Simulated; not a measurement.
Geometry relaxation of Ga46MgO72 (charge −1) (part 1 of 3)

System: Ga46MgO72 (defect cell, 119 atoms in the cell, total charge −1).
Method: DFT, PBEsol, PAW, plane waves.

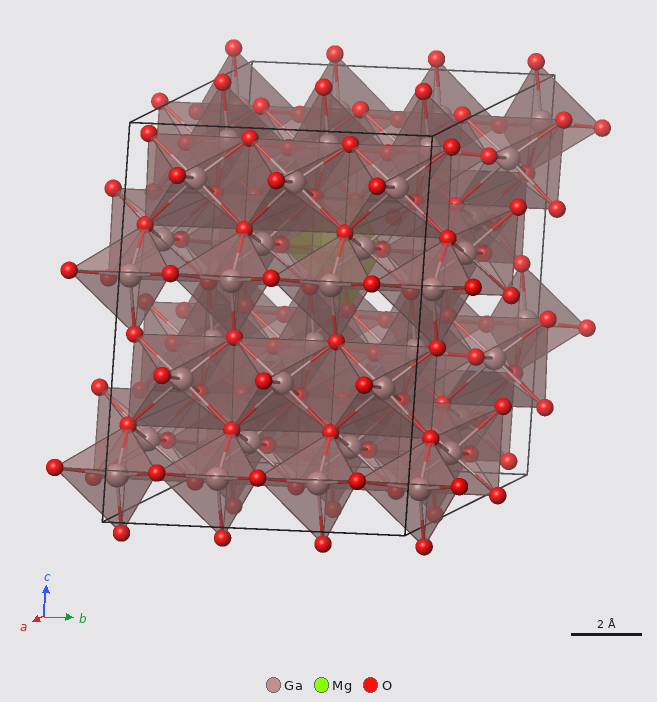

The starting structure (polyhedral view of the cell of the calculation, seen slightly off an axis; polyhedra are completed across the faces of the cell). An atom can appear more than once, as a periodic image.

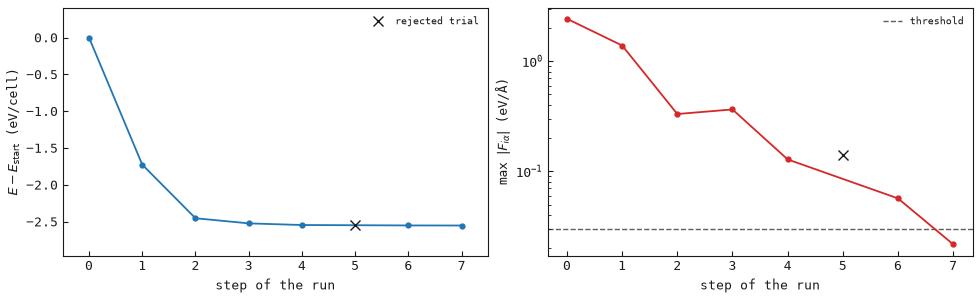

Progress of the relaxation, step by step (the first geometry is step 0 here and step 1 in the log).

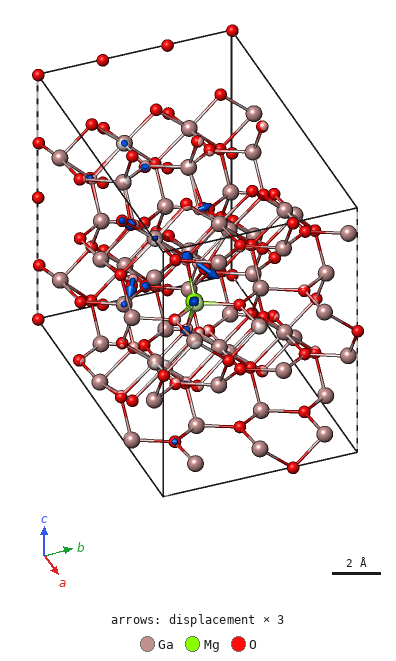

Start (faint) and end (solid) with the displacements as blue arrows, magnified 3 times (ball-and-stick view of the cell of the calculation (origin shifted), seen at an oblique angle). O71 moves most: 0.39 Å. Largest moves by element: O 0.39 Å, Mg 0.20 Å, Ga 0.08 Å. The lattice vectors keep their values. Among the contacts that change: Ga34–O57 2.110 → 1.960 Å, Ga7–O81 2.086 → 1.950 Å, Mg47–O95 1.813 → 1.949 Å, Ga32–O57 2.095 → 1.960 Å. Among the angles that change: O50–Mg47–O57 118.5° → 133.9°, O71–Ga10–O83 80.2° → 93.5°, O69–Ga7–O81 80.9° → 93.7°. After 7 geometry steps the energy has fallen by 2.552 eV per cell of the calculation. The largest force component goes from 2.4 to 0.022 eV/Å. The line search rejected the trial step at point 5 (counted from 0) and went back. (Atoms are counted from 1 in the order of the input.)

These pictures come from the run below.

## Input file
```yaml
crystal:
  lattice:
    - [12.277475, 0.000000, 0.000875]
    - [0.000000, 9.141769, 0.000000]
    - [-2.757181, 0.000000, 11.289146]
  atoms:
    - { symbol: Ga, position: [0.406747, 0.162976, 0.106257] }
    - { symbol: Ga, position: [0.411170, 0.168225, 0.604839] }
    - { symbol: Ga, position: [0.410743, 0.503062, 0.106196] }
    - { symbol: Ga, position: [0.410418, 0.836127, 0.102140] }
    - { symbol: Ga, position: [0.412589, 0.833795, 0.602257] }
    - { symbol: Ga, position: [0.155779, 0.167907, 0.154837] }
    - { symbol: Ga, position: [0.158775, 0.166160, 0.657046] }
    - { symbol: Ga, position: [0.158333, 0.499494, 0.159587] }
    - { symbol: Ga, position: [0.158792, 0.833935, 0.160550] }
    - { symbol: Ga, position: [0.159634, 0.833010, 0.660646] }
    - { symbol: Ga, position: [0.092259, 0.996776, 0.398595] }
    - { symbol: Ga, position: [0.091958, 0.001026, 0.898047] }
    - { symbol: Ga, position: [0.087794, 0.334674, 0.398783] }
    - { symbol: Ga, position: [0.092426, 0.333822, 0.898306] }
    - { symbol: Ga, position: [0.089822, 0.668996, 0.397125] }
    - { symbol: Ga, position: [0.091364, 0.667777, 0.898593] }
    - { symbol: Ga, position: [0.909082, 0.002512, 0.102690] }
    - { symbol: Ga, position: [0.911624, 0.001186, 0.603303] }
    - { symbol: Ga, position: [0.906902, 0.333226, 0.105356] }
    - { symbol: Ga, position: [0.907885, 0.335064, 0.600819] }
    - { symbol: Ga, position: [0.905440, 0.665151, 0.105005] }
    - { symbol: Ga, position: [0.907832, 0.663771, 0.601250] }
    - { symbol: Ga, position: [0.659275, 0.999938, 0.154909] }
    - { symbol: Ga, position: [0.658633, 0.001755, 0.655033] }
    - { symbol: Ga, position: [0.656742, 0.333581, 0.159622] }
    - { symbol: Ga, position: [0.659394, 0.332464, 0.655455] }
    - { symbol: Ga, position: [0.658807, 0.667877, 0.158597] }
    - { symbol: Ga, position: [0.659701, 0.664727, 0.657201] }
    - { symbol: Ga, position: [0.340352, 0.997717, 0.343514] }
    - { symbol: Ga, position: [0.342902, 0.000444, 0.844289] }
    - { symbol: Ga, position: [0.344156, 0.332292, 0.341820] }
    - { symbol: Ga, position: [0.343321, 0.333291, 0.843827] }
    - { symbol: Ga, position: [0.336695, 0.663830, 0.341912] }
    - { symbol: Ga, position: [0.339269, 0.669656, 0.843949] }
    - { symbol: Ga, position: [0.591659, 0.164656, 0.396443] }
    - { symbol: Ga, position: [0.587936, 0.168324, 0.896621] }
    - { symbol: Ga, position: [0.590941, 0.499625, 0.400627] }
    - { symbol: Ga, position: [0.588520, 0.500589, 0.896100] }
    - { symbol: Ga, position: [0.590639, 0.834006, 0.396238] }
    - { symbol: Ga, position: [0.588942, 0.833334, 0.900198] }
    - { symbol: Ga, position: [0.839277, 0.167305, 0.338819] }
    - { symbol: Ga, position: [0.840291, 0.166673, 0.842010] }
    - { symbol: Ga, position: [0.841300, 0.498578, 0.340956] }
    - { symbol: Ga, position: [0.842930, 0.494541, 0.843797] }
    - { symbol: Ga, position: [0.840524, 0.833608, 0.340127] }
    - { symbol: Ga, position: [0.839650, 0.832525, 0.841255] }
    - { symbol: Mg, position: [0.411918, 0.499090, 0.600909], spin: 0.1 }
    - { symbol: O, position: [0.338138, 0.164690, 0.446083] }
    - { symbol: O, position: [0.332661, 0.169604, 0.944059] }
    - { symbol: O, position: [0.337468, 0.503361, 0.446519], spin: 0.1 }
    - { symbol: O, position: [0.335747, 0.498980, 0.947537] }
    - { symbol: O, position: [0.332965, 0.832956, 0.443174] }
    - { symbol: O, position: [0.333611, 0.834760, 0.945298] }
    - { symbol: O, position: [0.323649, 0.169034, 0.223032] }
    - { symbol: O, position: [0.329218, 0.166215, 0.720679] }
    - { symbol: O, position: [0.325225, 0.502699, 0.219488] }
    - { symbol: O, position: [0.327342, 0.500735, 0.717822], spin: 0.1 }
    - { symbol: O, position: [0.325660, 0.833450, 0.220740] }
    - { symbol: O, position: [0.327474, 0.831418, 0.717738] }
    - { symbol: O, position: [0.003207, 0.164965, 0.372788] }
    - { symbol: O, position: [0.003241, 0.169860, 0.873708] }
    - { symbol: O, position: [0.003550, 0.501108, 0.370794] }
    - { symbol: O, position: [0.007066, 0.498813, 0.872648] }
    - { symbol: O, position: [0.005236, 0.834067, 0.371814] }
    - { symbol: O, position: [0.004360, 0.831235, 0.869467] }
    - { symbol: O, position: [0.167607, 0.001132, 0.059136] }
    - { symbol: O, position: [0.163816, 0.997561, 0.552827] }
    - { symbol: O, position: [0.161508, 0.333991, 0.054672] }
    - { symbol: O, position: [0.165698, 0.331864, 0.554042], spin: 0.1 }
    - { symbol: O, position: [0.164589, 0.670866, 0.054235] }
    - { symbol: O, position: [0.163626, 0.664885, 0.556424], spin: 0.1 }
    - { symbol: O, position: [0.833766, 0.999509, 0.444916] }
    - { symbol: O, position: [0.834124, 0.001187, 0.947227] }
    - { symbol: O, position: [0.835297, 0.329600, 0.447935] }
    - { symbol: O, position: [0.833830, 0.335172, 0.946226] }
    - { symbol: O, position: [0.834777, 0.665759, 0.448921] }
    - { symbol: O, position: [0.836753, 0.668584, 0.942829] }
    - { symbol: O, position: [0.173491, 0.002717, 0.280553] }
    - { symbol: O, position: [0.175520, 0.998522, 0.781283] }
    - { symbol: O, position: [0.174643, 0.331923, 0.282832] }
    - { symbol: O, position: [0.171519, 0.334468, 0.780723], spin: 0.1 }
    - { symbol: O, position: [0.173636, 0.667513, 0.280298] }
    - { symbol: O, position: [0.171766, 0.666452, 0.780689], spin: 0.1 }
    - { symbol: O, position: [0.826429, 0.995739, 0.216244] }
    - { symbol: O, position: [0.825830, 0.006412, 0.717930] }
    - { symbol: O, position: [0.825616, 0.338199, 0.215826] }
    - { symbol: O, position: [0.833730, 0.337283, 0.719511] }
    - { symbol: O, position: [0.828810, 0.665860, 0.221000] }
    - { symbol: O, position: [0.826389, 0.666495, 0.720194] }
    - { symbol: O, position: [0.497299, 0.001669, 0.127609] }
    - { symbol: O, position: [0.496036, 0.999574, 0.630203] }
    - { symbol: O, position: [0.492645, 0.330269, 0.125794] }
    - { symbol: O, position: [0.500809, 0.332835, 0.630045], spin: 0.1 }
    - { symbol: O, position: [0.494568, 0.665460, 0.126236] }
    - { symbol: O, position: [0.494968, 0.665003, 0.628349], spin: 0.1 }
    - { symbol: O, position: [0.505825, 0.001015, 0.371712] }
    - { symbol: O, position: [0.504170, 0.997482, 0.874031] }
    - { symbol: O, position: [0.504426, 0.334002, 0.375896] }
    - { symbol: O, position: [0.502867, 0.335588, 0.872662] }
    - { symbol: O, position: [0.502051, 0.666020, 0.368753] }
    - { symbol: O, position: [0.504375, 0.665270, 0.870810] }
    - { symbol: O, position: [0.668227, 0.167773, 0.055454] }
    - { symbol: O, position: [0.666482, 0.166242, 0.555832] }
    - { symbol: O, position: [0.667045, 0.501178, 0.054644] }
    - { symbol: O, position: [0.662586, 0.500173, 0.554502] }
    - { symbol: O, position: [0.665268, 0.830586, 0.054765] }
    - { symbol: O, position: [0.667327, 0.835687, 0.554498] }
    - { symbol: O, position: [0.668938, 0.165519, 0.278559] }
    - { symbol: O, position: [0.671609, 0.170972, 0.777950] }
    - { symbol: O, position: [0.673577, 0.496827, 0.283131] }
    - { symbol: O, position: [0.673290, 0.499296, 0.780976] }
    - { symbol: O, position: [0.677105, 0.835305, 0.282096] }
    - { symbol: O, position: [0.672350, 0.832836, 0.779405] }
    - { symbol: O, position: [0.998584, 0.168091, 0.128307] }
    - { symbol: O, position: [0.997017, 0.167204, 0.627095] }
    - { symbol: O, position: [0.997107, 0.500999, 0.126784] }
    - { symbol: O, position: [0.999171, 0.500796, 0.626943], spin: 0.1 }
    - { symbol: O, position: [0.996524, 0.829494, 0.130176] }
    - { symbol: O, position: [0.997423, 0.832854, 0.623973] }
  symmetry: { detect: false }
kpoints:
  mp_grid: { grid: [1, 1, 1], shift: [0.25, 0.25, 0.25] }
hamiltonian:
  xc: pbesol
total_charge: -1
magnetization:
  spin_polarized: true
scf:
  occupations: { method: fermi_dirac, width: 0.01 }
relax:
  f_tol: 0.03
  max_steps: 80
  escape_saddle: false
  adjacent_minimum: "off"
output:
  forces: true
  eigenvalues: true
  populations: true
  charged_corrections: { epsilon: 10.2 }
```

Launch command:
```bash
dft run in.yaml --threads 4 --pin off --max-ram 42750MiB --runs-dir r --events-out ev --progress --plain --backend cuda --devices 0, --max-vram 37GiB
```

## What the program printed
```
Pseudopotentials: kind: paw
Functional definition: PBEsol
  exchange = pbesol_x
  correlation = pbesol_c
Crystal: 119 atoms, lattice volume = 1267.091 Å³
Basis set: ecut = 420 eV, 24771 PW (Γ), exchange–correlation on 180×128×160 points (8 copies of the dense FFT grid, shifted against one another)
Bands: 640, of which v1, the nominal top of the filled ones, is band 521 counted from 1 (520 counted from 0)
Symmetry: 1 space group operations
k-points: 1
Non-local potential: Ga, projectors of the file, l = 0: 2, l = 1: 2, l = 2: 3, l = 3: 1
Non-local potential: Mg, projectors of the file, l = 0: 3, l = 1: 2, l = 2: 1
Non-local potential: O, projectors of the file, l = 0: 2, l = 1: 2, l = 2: 1
PAW form: soft (Blöchl's): semilocal exchange-correlation on the pseudo side does not see the compensation charge
PAW frozen core: Ga, regenerated for the run's functional, and the local potential with it (the file was generated under x = pbe(κ = 0.804, μ = 0.2195149727645171), c = pbe(β = 0.06672455060314922))
PAW frozen core: Mg, regenerated for the run's functional, and the local potential with it (the file was generated under x = pbe(κ = 0.804, μ = 0.2195149727645171), c = pbe(β = 0.06672455060314922))
PAW frozen core: O, regenerated for the run's functional, and the local potential with it (the file was generated under x = pbe(κ = 0.804, μ = 0.2195149727645171), c = pbe(β = 0.06672455060314922))
PAW one-centre angular grid: Ga, 590 points (default); XC on 64 Gauss nodes
PAW one-centre angular grid: Mg, 110 points (default); XC on 64 Gauss nodes
PAW one-centre angular grid: O, 110 points (default); XC on 64 Gauss nodes
Initial density: superposition of atomic densities (chi_scale 0.1, normalization cell, long waves kept (reshape's long-wave potential 0.48 eV rms))
Starting moments: Σ|m| = 1 μB on 10 of 119 sites
Initial wavefunctions: pseudopotential atomic-orbital guess
Functional: x = pbesol(κ = 0.804, μ = 0.12345679012345678), c = pbesol(β = 0.046)
SCF iter   1: F=—  HF=-214530.757002 eV  |F-HF|=—  |Δ(HF+E_count)|=         —  Δρ=5.38e-2 (↑5.24e-2 ↓5.38e-2)  dr2=8.23e1  dr2_m=2.98e-1  M=0.996 μB ∫|m|=1.114 μB  β_m=0.30  ethr=3.10e-3  ⟨swp⟩=5.0  Hψ=4966  notcnv=0  defer=116
preconditioner: auto → Resta (q_TF=auto, 2.640 Å⁻¹)  ε∞=4.3  [insulator: Δε(μ)=0.120 eV  Ē_g=18.470 eV  σ=0.010 eV  W_gap=1.00  n_scr=386 (ndim 8)  ℏωp=33.5 eV  f_vac=0.001  D(μ)=0.56/eV (n_scr^D=0)  ε∞_Penn≈4.3]
spin=Collinear: Resta preconditioning applied to the charge; magnetization (m = ρ↑ − ρ↓) channel mixes plain (no charge-response kernel on spin).
SCF iter   2: F=—  HF=-214518.451840 eV  |F-HF|=—  |Δ(HF+E_count)|=    1.23e1  Δρ=3.98e-2 (↑3.81e-2 ↓3.98e-2)  dr2=5.26e1  dr2_m=2.49e-1  M=0.997 μB ∫|m|=1.121 μB  β_m=0.30  ethr=3.10e-3  ⟨swp⟩=2.5  Hψ=2457  notcnv=0  defer=228
SCF iter   3: F=—  HF=-214513.450149 eV  |F-HF|=—  |Δ(HF+E_count)|=    5.00e0  Δρ=3.15e-2 (↑2.84e-2 ↓3.15e-2)  dr2=3.59e1  dr2_m=3.22e-1  M=1.000 μB ∫|m|=1.140 μB  β_m=0.30  ethr=3.10e-3  ⟨swp⟩=2.0  Hψ=2384  notcnv=0  defer=230
SCF iter   4: F=—  HF=-214511.186279 eV  |F-HF|=—  |Δ(HF+E_count)|=    2.26e0  Δρ=3.29e-2 (↑2.39e-2 ↓3.29e-2)  dr2=5.39e1  dr2_m=6.64e-1  M=0.997 μB ∫|m|=1.158 μB  β_m=0.30  ethr=3.10e-3  ⟨swp⟩=3.0  Hψ=1953  notcnv=0  defer=230
SCF iter   5: F=—  HF=-214507.354177 eV  |F-HF|=—  |Δ(HF+E_count)|=    3.83e0  Δρ=1.75e-2 (↑1.59e-2 ↓1.75e-2)  dr2=1.71e1  dr2_m=2.36e-1  M=1.006 μB ∫|m|=1.261 μB  β_m=0.30  ethr=3.10e-3  ⟨swp⟩=2.0  Hψ=1942  notcnv=0  defer=229
SCF iter   6: F=—  HF=-214506.519681 eV  |F-HF|=—  |Δ(HF+E_count)|=   8.34e-1  Δρ=1.20e-2 (↑9.60e-3 ↓1.20e-2)  dr2=6.26e0  dr2_m=1.41e-1  M=1.331 μB ∫|m|=1.462 μB  β_m=0.30  ethr=1.64e-3  ⟨swp⟩=1.5  Hψ=1275  notcnv=0  defer=229
SCF iter   7: F=—  HF=-214506.385307 eV  |F-HF|=—  |Δ(HF+E_count)|=   1.34e-1  Δρ=1.19e-2 (↑1.14e-2 ↓1.19e-2)  dr2=7.55e0  dr2_m=9.42e-2  M=1.010 μB ∫|m|=1.162 μB  β_m=0.30  ethr=6.01e-4  ⟨swp⟩=2.0  Hψ=1969  notcnv=0  defer=229
SCF iter   8: F=—  HF=-214506.248251 eV  |F-HF|=—  |Δ(HF+E_count)|=   1.37e-1  Δρ=1.17e-2 (↑8.90e-3 ↓1.17e-2)  dr2=6.21e0  dr2_m=1.39e-1  M=1.061 μB ∫|m|=1.286 μB  β_m=0.30  ethr=6.01e-4  ⟨swp⟩=2.0  Hψ=1481  notcnv=0  defer=228
SCF iter   9: F=—  HF=-214506.170769 eV  |F-HF|=—  |Δ(HF+E_count)|=   7.75e-2  Δρ=9.18e-3 (↑7.46e-3 ↓9.18e-3)  dr2=3.70e0  dr2_m=8.92e-2  M=1.348 μB ∫|m|=1.448 μB  β_m=0.30  ethr=5.97e-4  ⟨swp⟩=2.0  Hψ=1059  notcnv=0  defer=228
SCF iter  10: F=—  HF=-214506.320711 eV  |F-HF|=—  |Δ(HF+E_count)|=   1.50e-1  Δρ=9.85e-3 (↑6.93e-3 ↓9.85e-3)  dr2=2.72e0  dr2_m=3.27e-1  M=2.559 μB ∫|m|=2.606 μB  β_m=0.30  ethr=3.56e-4  ⟨swp⟩=2.0  Hψ=1962  notcnv=0  defer=228
SCF iter  11: F=—  HF=-214506.329546 eV  |F-HF|=—  |Δ(HF+E_count)|=   8.84e-3  Δρ=7.27e-3 (↑6.81e-3 ↓7.27e-3)  dr2=9.34e-1  dr2_m=3.76e-1  M=2.992 μB ∫|m|=3.064 μB  β_m=0.30  ethr=2.61e-4  ⟨swp⟩=1.5  Hψ=1474  notcnv=0  defer=228
SCF iter  12: F=—  HF=-214506.391813 eV  |F-HF|=—  |Δ(HF+E_count)|=   6.23e-2  Δρ=7.84e-3 (↑5.24e-3 ↓7.84e-3)  dr2=3.30e-1  dr2_m=4.44e-1  M=3.000 μB ∫|m|=3.115 μB  β_m=0.30  ethr=8.97e-5  ⟨swp⟩=2.0  Hψ=1968  notcnv=0  defer=228
SCF iter  13: F=—  HF=-214506.503363 eV  |F-HF|=—  |Δ(HF+E_count)|=   1.12e-1  Δρ=7.85e-3 (↑3.89e-3 ↓7.85e-3)  dr2=5.08e-1  dr2_m=3.49e-1  M=3.000 μB ∫|m|=3.148 μB  β_m=0.30  ethr=3.17e-5  ⟨swp⟩=2.5  Hψ=1965  notcnv=0  defer=229
SCF iter  14: F=—  HF=-214506.561992 eV  |F-HF|=—  |Δ(HF+E_count)|=   5.86e-2  Δρ=6.31e-3 (↑2.83e-3 ↓6.31e-3)  dr2=3.59e-1  dr2_m=2.10e-1  M=3.000 μB ∫|m|=3.172 μB  β_m=0.30  ethr=3.17e-5  ⟨swp⟩=2.0  Hψ=1955  notcnv=0  defer=229
SCF iter  15: F=—  HF=-214506.581316 eV  |F-HF|=—  |Δ(HF+E_count)|=   1.93e-2  Δρ=3.49e-3 (↑2.41e-3 ↓3.49e-3)  dr2=9.50e-2  dr2_m=8.43e-2  M=3.000 μB ∫|m|=3.191 μB  β_m=0.30  ethr=3.17e-5  ⟨swp⟩=2.0  Hψ=1963  notcnv=0  defer=229
Mixer restart at iter 15: flushing history
spin-set hold released at iteration 15 (site moments' squared step at or under half its running peak, from the soft ceiling on): the magnetisation degrees of freedom join the quasi-Newton model from the next iteration; the mixer history was flushed
SCF iter  16: F=—  HF=-214506.596959 eV  |F-HF|=—  |Δ(HF+E_count)|=   1.56e-2  Δρ=3.36e-3 (↑1.83e-3 ↓3.36e-3)  dr2=1.31e-1  dr2_m=6.31e-2  M=3.000 μB ∫|m|=3.209 μB  β_m=0.32  ethr=9.13e-6  ⟨swp⟩=2.5  Hψ=2179  notcnv=0  defer=229
SCF iter  17: F=—  HF=-214506.607517 eV  |F-HF|=—  |Δ(HF+E_count)|=   1.06e-2  Δρ=3.00e-3 (↑1.51e-3 ↓3.00e-3)  dr2=1.14e-1  dr2_m=4.45e-2  M=3.000 μB ∫|m|=3.222 μB  β_m=0.08  ethr=9.13e-6  ⟨swp⟩=2.0  Hψ=1965  notcnv=0  defer=229
SCF iter  18: F=—  HF=-214506.610437 eV  |F-HF|=—  |Δ(HF+E_count)|=   2.92e-3  Δρ=1.52e-3 (↑1.21e-3 ↓1.52e-3)  dr2=1.08e-2  dr2_m=1.97e-2  M=3.000 μB ∫|m|=3.232 μB  β_m=0.13  ethr=9.13e-6  ⟨swp⟩=2.0  Hψ=1962  notcnv=0  defer=229
SCF iter  19: F=—  HF=-214506.613146 eV  |F-HF|=—  |Δ(HF+E_count)|=   2.71e-3  Δρ=7.27e-4 (↑5.54e-4 ↓7.27e-4)  dr2=4.67e-3  dr2_m=3.89e-3  M=3.000 μB ∫|m|=3.257 μB  β_m=0.22  ethr=1.04e-6  ⟨swp⟩=2.0  Hψ=2081  notcnv=0  defer=229
SCF iter  20: F=—  HF=-214506.613847 eV  |F-HF|=—  |Δ(HF+E_count)|=   7.01e-4  Δρ=2.43e-4 (↑2.14e-4 ↓2.43e-4)  dr2=1.35e-3  dr2_m=2.78e-4  M=3.000 μB ∫|m|=3.277 μB  β_m=0.46  ethr=4.49e-7  ⟨swp⟩=2.0  Hψ=2303  notcnv=0  defer=229
relax step   1: F+E_penalty+E_count = -214506.61390902 eV  Δ(F+E_penalty+E_count) = +0.000e0 eV  max|allowed force component| = 2.425e0 eV/Å  Δτ_max = 0.0000 Å  (25 SCF iters, dr2 threshold 2.25e-5 eV, accepted)
Initial density: handed on by an earlier stage of this run
Starting moments: Σ|m| = 1 μB on 10 of 119 sites; this step starts from the density that it was given
Initial wavefunctions: those handed on with the density
preconditioner: auto → Resta (q_TF=auto, 2.640 Å⁻¹)  ε∞=4.7  [insulator: Δε(μ)=0.127 eV  Ē_g=17.492 eV  σ=0.010 eV  W_gap=1.00  n_scr=386 (ndim 8)  ℏωp=33.5 eV  f_vac=0.013  D(μ)=0.35/eV (n_scr^D=0)  ε∞_Penn≈4.7]
spin=Collinear: Resta preconditioning applied to the charge; magnetization (m = ρ↑ − ρ↓) channel mixes plain (no charge-response kernel on spin).
```

Timing: the PBEsol relaxation behind this (119 atoms in its input) took 26 s on one NVIDIA H100 GPU, with 4 threads of AMD EPYC 7R13. The host was shared with other jobs. The program was a development build.
